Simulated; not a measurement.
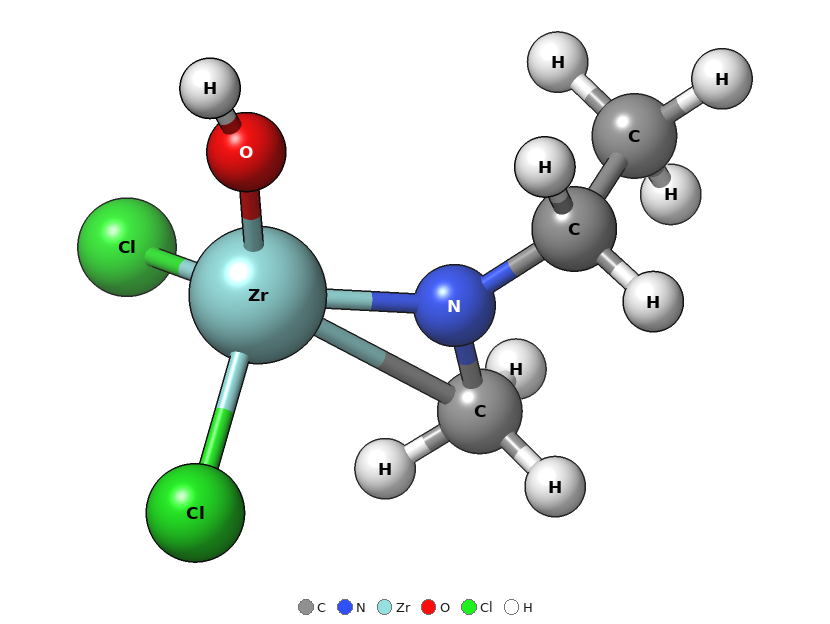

The species is neutral and a spin singlet. Computed geometry: PBE0-D4/def2-TZVP optimisation. No frequency run is at hand to confirm it as a minimum. Program: an electronic-structure code.

Compare HOMO–LUMO gap (eV), dipole (D), vertical IP (eV) at these levels: B3LYP-D4/def2-TZVPP; PBE-D4/def2-TZVPP; r2SCAN-D4/def2-TZVPP; ωB97M-V/def2-TZVPP.

```csv
level,HOMO–LUMO gap (eV),dipole (D),vertical IP (eV)
B3LYP-D4/def2-TZVPP,5.42,3.65,8.64
PBE-D4/def2-TZVPP,3.75,3.68,8.40
r2SCAN-D4/def2-TZVPP,4.16,3.75,8.43
ωB97M-V/def2-TZVPP,9.95,3.62,8.72
```

Run times: 8 timed runs behind this needed 3.9 to 8 s of wall time each (median 6.3 s), on one NVIDIA H100 GPU, with 4 threads of AMD EPYC 7R13. Shared hosts and GPUs; development build.
